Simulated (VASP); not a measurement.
# Ni(110): what the settings do to the work function, part 6 of 6

How far does the level below the vacuum of Ni(110) depend on the numerical settings, and how far on the functional?

VASP 6.6.1, plane waves and PAW; the level of theory is named at each step.

Still holding for the runs below: The magnetic state follows from one typed start and may not be the lowest.

So far, highest filled level below the vacuum (eV): step 2 (the base run, PBE) 4.51; step 12 (a lower cutoff, ENCUT 280, PBE) 4.51; step 13 (another smearing width, SIGMA 0.02, PBE) 4.50; step 14 (another smearing width, SIGMA 0.4, PBE) 4.51; step 16 (another level, functional LDA, disp none) 4.92.

**19. Another level, functional optB88-vdW, disp nonlocal**

This step: optB88-vdW, spin-polarised from a ferromagnetic start; plane waves and PAW (Ni) (VASP 6.6.1).

The input, INCAR:

```
SYSTEM = Ni
PREC = Normal
ENCUT = 350
EDIFF = 1E-06
NELM = 120
ISMEAR = 1
SIGMA = 0.1
LREAL = .FALSE.
ALGO = Normal
GGA = BO
AGGAC = 0
LUSE_VDW = .TRUE.
PARAM1 = 0.1833333333
PARAM2 = 0.22
LASPH = .TRUE.
NBANDS = 51
ISPIN = 2
MAGMOM = 1 1 1 1 1 1 1
LMAXMIX = 4
LORBIT = 11
LWAVE = .FALSE.
LCHARG = .FALSE.
KPAR = 4
IDIPOL = 3
LDIPOL = .TRUE.
DIPOL = 0.5 0.5 0.5
LVHAR = .TRUE.
LVACPOTAV = .TRUE.
```

The input, POSCAR:

```
Ni
1.0
    3.5200000000      0.0000000000      0.0000000000
    0.0000000000      2.4890158698      0.0000000000
    0.0000000000      0.0000000000     25.4670476093
Ni
7
Direct
    0.0000000000      0.0000000000      0.3533978551
    0.5000000000      0.5000000000      0.4022652367
    0.0000000000      0.0000000000      0.4511326184
    0.5000000000      0.5000000000      0.5000000000
    0.0000000000      0.0000000000      0.5488673816
    0.5000000000      0.5000000000      0.5977347633
    0.0000000000      0.0000000000      0.6466021449
```

The input, KPOINTS:

```
Automatic mesh
0
Gamma
7 10 1
0 0 0
```

PAW data sets: Ni (PBE family, release 64).

On the command line:

```
$ mpirun -np 4 vasp_std
```

What it wrote:

```text
[banner, memory and clock lines left out]
running    4 mpi-ranks, on    1 nodes
[...]
|                                                                             |
|               ----> ADVICE to this user running VASP <----                  |
|                                                                             |
|     You have switched on vdW-DFT.                                           |
|     This routine was written and supplied by Jiri Klimes. We recommend      |
|     that you carefully read and cite the following publications:            |
|       J. Klimes, D.R. Bowler, A. Michelides                                 |
|          J. Phys.: Cond Matt. 22 022201 (2010)                              |
|       J. Klimes, D.R. Bowler, A. Michelides                                 |
|          Phys. Rev. B. 83, 195131 (2011)                                    |
|     and references therein.                                                 |
|                                                                             |

 [... a notice as in an earlier step ...]

 LDA part: xc-table for (Slater+PW92), standard interpolation
 POSCAR, INCAR and KPOINTS ok, starting setup
[...]
entering main loop
       N       E                     dE             d eps       ncg     rms          rms(c)
DAV:   1     0.450313848987E+03    0.45031E+03   -0.24571E+04  4896   0.110E+03
DAV:   2     0.105454518512E+02   -0.43977E+03   -0.41561E+03  4933   0.284E+02
DAV:   3    -0.209578724031E+02   -0.31503E+02   -0.29814E+02  5265   0.106E+02
DAV:   4    -0.214912138923E+02   -0.53334E+00   -0.53220E+00  5504   0.157E+01
[...]
DAV:  42    -0.158992511332E+02   -0.18452E-05   -0.74143E-05  4752   0.301E-02    0.723E-04
DAV:  43    -0.158992457038E+02    0.54295E-05   -0.90253E-05  4721   0.325E-02    0.747E-04
DAV:  44    -0.158992465512E+02   -0.84742E-06   -0.82159E-06  4293   0.131E-02
 [... a notice as in an earlier step ...]

   1 F= -.15899247E+02 E0= -.15900922E+02  d E =0.502692E-02  mag=     4.8646
```

It took 1.7 min on 4 MPI ranks of Intel Xeon 6975P-C (Granite Rapids), shared host; peak memory 2 GiB; 6.9 min of CPU time.

Parts of OUTCAR (step 19):

```text
  Total       -4.2285970     -3.5927595     -2.5681064      0.0000000      0.0000000      0.0000000
  in kB      -30.3639280    -25.7982231    -18.4405841      0.0000000      0.0000000      0.0000000
  external PRESSURE =     -24.8675784 kB  Pullay stress =       0.0000000 kB

 POSITION                                       TOTAL-FORCE (eV/Angst)
 -----------------------------------------------------------------------------------
      0.00000      0.00000      9.00000         0.000000      0.000000      0.678139
      1.76000      1.24451     10.24451         0.000000      0.000000     -0.494579
      0.00000      0.00000     11.48902         0.000000      0.000000     -0.071812
      1.76000      1.24451     12.73352         0.000000      0.000000      0.000000
      0.00000      0.00000     13.97803         0.000000      0.000000      0.071812
      1.76000      1.24451     15.22254         0.000000      0.000000      0.494579
      0.00000      0.00000     16.46705        -0.000000     -0.000000     -0.678139
 -----------------------------------------------------------------------------------
    total drift:                                0.000000      0.000000      0.000000

  FREE ENERGIE OF THE ION-ELECTRON SYSTEM (eV)
  ---------------------------------------------------
  free  energy   TOTEN  =       -15.8992465512 eV

  energy  without entropy=      -15.9042734708  energy(sigma->0) =      -15.90092219

 magnetization (x)
# of ion       s       p       d       tot
------------------------------------------
    1        0.001  -0.012   0.774   0.763
    2       -0.006  -0.023   0.723   0.694
    3       -0.006  -0.022   0.707   0.679
    4       -0.006  -0.021   0.663   0.635
    5       -0.006  -0.022   0.707   0.679
    6       -0.006  -0.023   0.723   0.694
    7        0.001  -0.012   0.774   0.763
--------------------------------------------------
tot         -0.029  -0.134   5.071   4.908

[... 2 parts as in an earlier step ...]

[... 1 further part left out ...]
[key lines of the parts left out:]
E-fermi :   0.0053
```

Against the base run its depth below the vacuum changes by +0.33 eV.

**20. Another level, functional r2SCAN, disp none**

This step: r2SCAN, spin-polarised from a ferromagnetic start; plane waves and PAW (Ni) (VASP 6.6.1).

INCAR, as its differences from that of step 19:

```diff
@@ -9,7 +9,3 @@
 ALGO = Normal
-GGA = BO
-AGGAC = 0
-LUSE_VDW = .TRUE.
-PARAM1 = 0.1833333333
-PARAM2 = 0.22
+METAGGA = R2SCAN
 LASPH = .TRUE.
```

POSCAR is that of step 19.

KPOINTS is that of step 19.

On the command line:

```
$ mpirun -np 4 vasp_std
```

What it wrote:

```text
[banner, memory and clock lines left out]
running    4 mpi-ranks, on    1 nodes
[...]
[... a notice as in an earlier step ...]

 LDA part: xc-table for (None), standard interpolation
 POSCAR, INCAR and KPOINTS ok, starting setup
[...]
entering main loop
       N       E                     dE             d eps       ncg     rms          rms(c)
DAV:   1     0.392672215863E+03    0.39267E+03   -0.24986E+04  4904   0.112E+03
DAV:   2    -0.632201777777E+02   -0.45589E+03   -0.43154E+03  4933   0.291E+02
DAV:   3    -0.967951931563E+02   -0.33575E+02   -0.31826E+02  5315   0.111E+02
DAV:   4    -0.973463887990E+02   -0.55120E+00   -0.54998E+00  5422   0.165E+01
[...]
DAV:  51    -0.807331259994E+02   -0.10387E-05   -0.12558E-06  3667   0.785E-03    0.231E-04
DAV:  52    -0.807331297191E+02   -0.37196E-05   -0.13654E-06  3675   0.841E-03    0.200E-04
DAV:  53    -0.807331296949E+02    0.24145E-07   -0.64340E-07  3444   0.542E-03
 [... a notice as in an earlier step ...]

   1 F= -.80733130E+02 E0= -.80733458E+02  d E =0.983688E-03  mag=     5.6082
```

Wall time 2.6 min (4 MPI ranks); peak memory 1.3 GiB.

Parts of OUTCAR (step 20):

```text
  Total       -5.3394408     -6.0939618     -3.8861119     -0.0000000      0.0000000      0.0000000
  in kB      -38.3404696    -43.7583948    -27.9046742     -0.0000000      0.0000000      0.0000000
  external PRESSURE =     -36.6678462 kB  Pullay stress =       0.0000000 kB

 POSITION                                       TOTAL-FORCE (eV/Angst)
 -----------------------------------------------------------------------------------
      0.00000      0.00000      9.00000        -0.000000     -0.000000      0.764944
      1.76000      1.24451     10.24451         0.000000     -0.000000     -0.373968
      0.00000      0.00000     11.48902         0.000000      0.000000     -0.014281
      1.76000      1.24451     12.73352         0.000000     -0.000000      0.000000
      0.00000      0.00000     13.97803         0.000000     -0.000000      0.014281
      1.76000      1.24451     15.22254         0.000000     -0.000000      0.373968
      0.00000      0.00000     16.46705         0.000000     -0.000000     -0.764944
 -----------------------------------------------------------------------------------
    total drift:                                0.000000      0.000000      0.000000

  FREE ENERGIE OF THE ION-ELECTRON SYSTEM (eV)
  ---------------------------------------------------
  free  energy   TOTEN  =       -80.7331296949 eV

  energy  without entropy=      -80.7341133830  energy(sigma->0) =      -80.73345759

 magnetization (x)
# of ion       s       p       d       tot
------------------------------------------
    1        0.002  -0.023   1.003   0.983
    2       -0.010  -0.044   0.802   0.748
    3       -0.009  -0.043   0.810   0.758
    4       -0.012  -0.042   0.790   0.736
    5       -0.009  -0.043   0.810   0.758
    6       -0.010  -0.044   0.802   0.748
    7        0.002  -0.023   1.003   0.983
--------------------------------------------------
tot         -0.045  -0.262   6.021   5.713

[... 2 parts as in an earlier step ...]

[... 1 further part left out ...]
[key lines of the parts left out:]
E-fermi :   0.3966
```

SCAN-type functionals tend to overstate the moments of itinerant magnets.

Spin moment in the PAW sphere by atom:

| atom | spin moment in the PAW sphere (μB) |
| --- | --- |
| Ni1 | 0.983 |
| Ni2 | 0.748 |
| Ni3 | 0.758 |
| Ni4 | 0.736 |
| Ni5 | 0.758 |
| Ni6 | 0.748 |
| Ni7 | 0.983 |

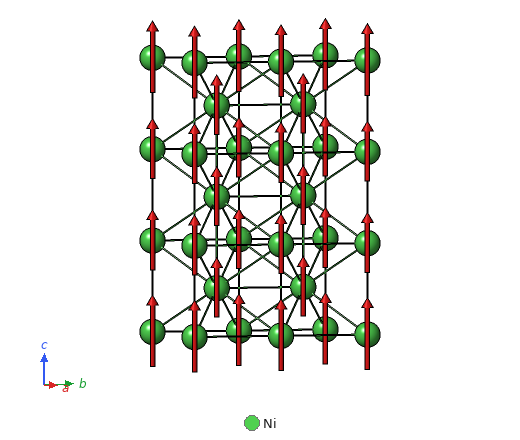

Spin moment in the PAW sphere as arrows, the longest 0.983 μB. Up and down stand for the sign. Arrows give size and sign along the axis of quantisation, drawn up and down the page. 1×2×1 cells are drawn. Some periodic images of atoms are drawn too.

Against the base run its depth below the vacuum changes by -0.16 eV.

**21. The series together**

Times are for 4 MPI ranks of Intel Xeon 6975P-C (Granite Rapids), shared host. The series side by side:

| no. | functional | highest filled level below the vacuum (eV) | time | memory (GiB) |
| --- | --- | --- | --- | --- |
| 1 | LDA | 4.920 | 40 s | 1.2 |
| 2 | PBEsol | 4.615 | 52 s | 1.2 |
| 3 | RPBE | 4.319 | 56 s | 1.3 |
| 4 | optB88-vdW | 4.833 | 1.7 min | 2.0 |
| 5 | r2SCAN | 4.345 | 2.6 min | 1.3 |

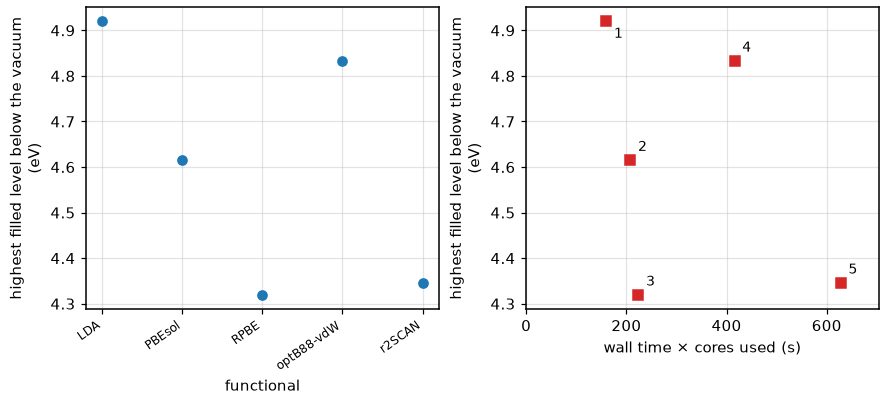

The series as plots; the last panel sets the first result against cost, with the runs numbered as in the table.

**22. All runs together**

This step: slab, study of settings, base PBE; plane waves and PAW (VASP 6.6.1).

This step runs nothing: it gathers the runs above.

This step gave:

- highest filled level below the vacuum: 4.506 eV

Energies of other functionals are not comparable and are left out. All runs:

| change from the base run | level below the vacuum (eV) | shift (eV) | energy change (meV/atom) | core seconds |
| --- | --- | --- | --- | --- |
| base | 4.506 | 0 | 0 | 264 |
| mesh 2 x 3 | 4.544 | 0.038 | 100 | 104 |
| mesh 4 x 6 | 4.543 | 0.036 | -3.3 | 180 |
| mesh 10 x 15 | 4.527 | 0.021 | 1 | 424 |
| vacuum 5 A | - | - | -4.2 | 100 |
| vacuum 8 A | - | - | -0.1 | 104 |
| vacuum 24 A | 4.512 | 0.005 | 0 | 264 |
| cutoff 210 eV | 4.624 | 0.117 | 275.3 | 124 |
| cutoff 280 eV | 4.506 | 0 | 3.1 | 176 |
| smearing 0.02 eV | 4.503 | -0.004 | 0 | 224 |
| smearing 0.4 eV | 4.507 | 0.001 | -0.5 | 212 |
| LDA | 4.92 | 0.414 | - | 160 |
| PBEsol | 4.615 | 0.109 | - | 208 |
| RPBE | 4.319 | -0.187 | - | 224 |
| optB88-vdW | 4.833 | 0.326 | - | 416 |
| r2SCAN | 4.345 | -0.161 | - | 628 |

**23. What came out**

- highest filled level below the vacuum: 4.51 eV

**Reading.** The base run puts the highest filled level 4.51 eV below the vacuum at the upper face. Among the meshes tried the largest shift is 0.04 eV (mesh 2 x 3, at 0.39 times the cost). The vacuum widths shift it by about 0.01 eV or less. Among the lower cutoffs the largest shift is 0.12 eV (cutoff 210 eV, at 0.47 times the cost). The smearing widths shift it by about 0.01 eV or less. With vacuum 5 A and vacuum 8 A no flat vacuum forms, so no level is given there, and the line on vacuum widths holds for the others alone. The functionals span 0.60 eV, from RPBE to LDA. Where the program printed no vacuum level, the number is read from the planar average about a third of the way across the gap. The program warns that it found no field-free region at its default tolerance, also in runs whose level could not be checked against a flat part of the potential; that adds doubt to those levels. The thickness of the slab was not varied, and the small cell can't reconstruct. Costs come from a shared host, and the base run also writes a finer density of states, so small ratios mean little. All runs hold the atoms as cut and share one family of PAW data sets, so relaxation and each functional's own lattice are left out.

[Lines on the potential files, build, host, timing and source positions are cut from VASP's logs without a mark.]

[Logs are printed without paths, hosts, clocks, repeated set-up lines and the standing remarks that a program may print on its own settings, such as how far it seeks lower states.]

[Hosts, paths, dates, database ids (printed as entryN), source tags and the programs' standing remarks are cut or masked in the printed files.]

[Runs that stopped without an error message from VASP are left out.]

[In band tables of VASP the shares of atoms and orbitals are scaled to a sum of 1 inside the atoms' spheres.]
